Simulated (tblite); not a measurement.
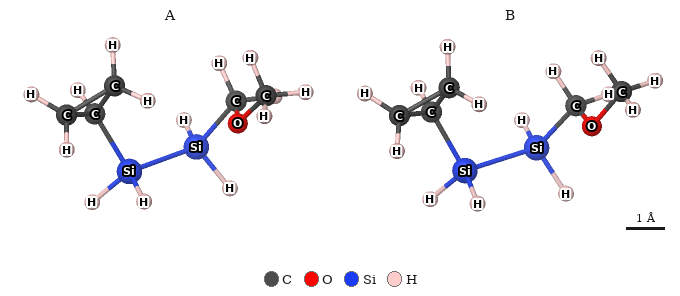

Two geometries of C5H14OSi2, drawn at one scale. One is the start of a relaxation, the other its converged end. Style: ball-and-stick. Shown from a free direction.

These are results of tblite 0.8.0, GFN2-xTB geometry optimisation, gas phase, not measurements. 

### Which geometry has the lower energy?

Structure A is the relaxed one. An H atom moves most after the best rigid fit: 0.78 Å. By element the largest moves are H 0.78 Å, C 0.43 Å, O 0.40 Å, Si 0.13 Å. Among the contacts that change: C–Si 1.875 → 1.911 Å, H–Si 1.501 → 1.469 Å, C–O 1.426 → 1.401 Å, C–C 1.509 → 1.492 Å. Among the angles between lasting bonds that change: O–C–Si 116.6° → 104.1°, Si–Si–H 109.9° → 117.0°, Si–C–H 107.6° → 113.3°. Over 111 geometry steps the energy falls by 0.227 eV.

Run time: the GFN2-xTB geometry optimisation behind this (22 atoms in its input) needed 1.7 s on one thread of Arm Neoverse N1, with a peak memory of 0.18 GiB. The host was shared with other jobs, which can slow a run.
